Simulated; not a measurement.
```sh
dft run in.yaml --threads 2 --pin off --events-out ev --progress --plain --max-ram 4352MiB
```

```yaml
crystal:
  periodic: [false, false, false]
  atoms:
    - {symbol: F, position_ang: [-1.691320, 1.147982, -0.862477]}
    - {symbol: B, position_ang: [-0.227060, -0.598314, 1.178048]}
    - {symbol: Si, position_ang: [-0.226229, 0.550244, -0.661161]}
    - {symbol: F, position_ang: [0.051427, -0.458716, -1.865004]}
    - {symbol: H, position_ang: [0.738796, 1.673938, -0.784519]}
basis:
  gaussian: {orbitals: def2-TZVPP}
correlation: {method: ccsd_t}
```

What structure does this define?

Formula BF2HSi. This geometry has Cs symmetry. Coordination: 1 Si tetrahedral.

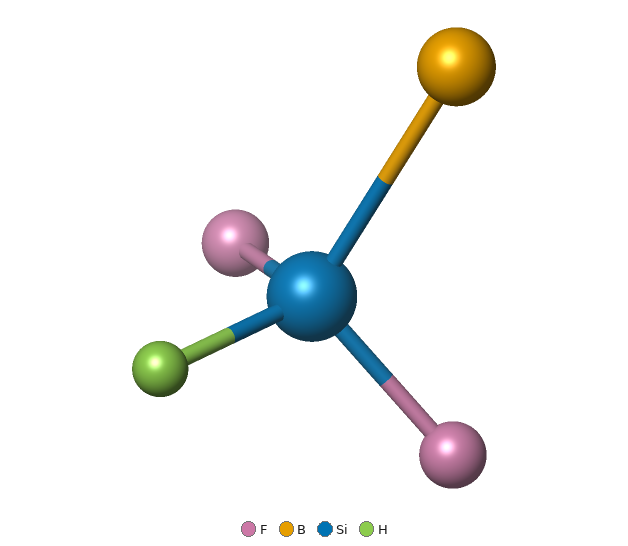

Cost: the CCSD(T)/def2-TZVPP run behind this (5 atoms in its input) took 28 s of wall time on 2 threads of Arm Neoverse V1. The host was shared, so the time is rough. The program was a development build.
